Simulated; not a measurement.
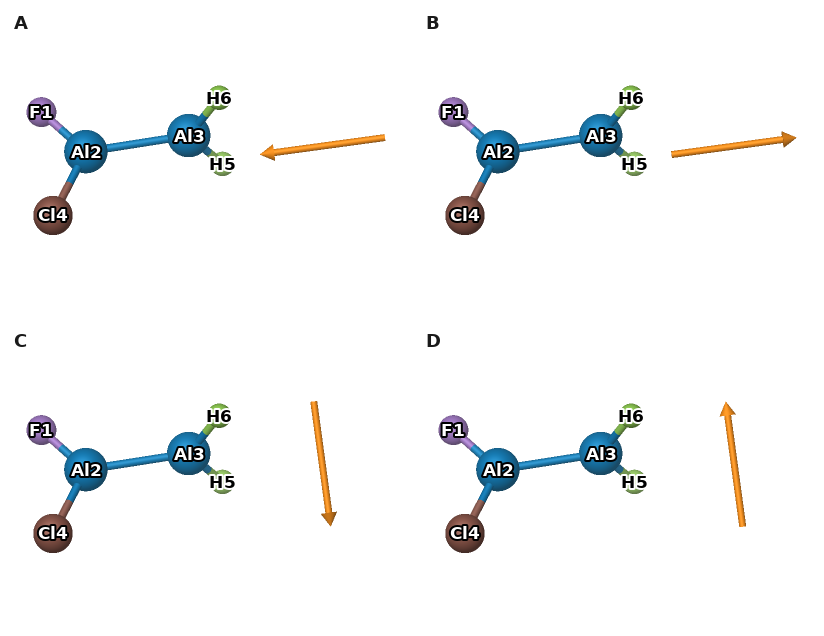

The same molecule four times, each with an arrow. Computed geometry: PBE0-D4/def2-TZVP optimisation. No frequency run is at hand to confirm it as a minimum. Method: RKS PBE0-D4/def2-TZVP.

**Which arrow points along the dipole moment, from the negative to the positive end?**

B. The dipole moment is 1.97 D; it points from the side of Cl4 to the side of H5, H6 (the outermost atoms at the two ends).

Cost: the PBE0-D4/def2-TZVP relaxation behind this (6 atoms in its input) took 85 s of wall time on 2 threads of Arm Neoverse V2. The host was shared with other jobs. The program was a development build.
